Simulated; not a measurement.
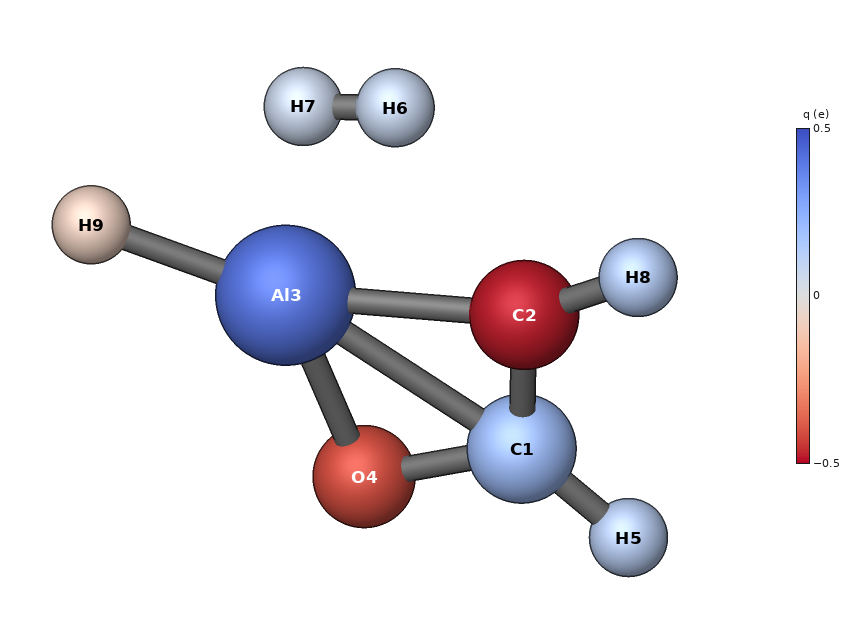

Atoms are coloured by their Mulliken charges. Computed geometry: PBE0-D4/def2-TZVP optimisation. No frequency run is at hand to confirm it as a minimum. Method: RKS PBE0-D4/def2-TZVP.

Question: Which atom carries the highest charge (most positive or least negative)?

Answer: Al3 (0.40 e).

Question: And the lowest?

Answer: C2 (−0.47 e).

Give the Mulliken charges atom by atom.

```tsv
atom	value (e)
C1	0.19
C2	−0.47
Al3	0.40
O4	−0.40
H5	0.11
H6	0.07
H7	0.06
H8	0.12
H9	−0.07
```

Mulliken values depend strongly on the basis set and can even reverse the polarity of a bond.

Timing: the PBE0-D4/def2-TZVP run behind this (9 atoms in its input) took 36 s of wall time on 2 threads of Arm Neoverse V2. The host was shared, so the time is rough. The program was a development build.
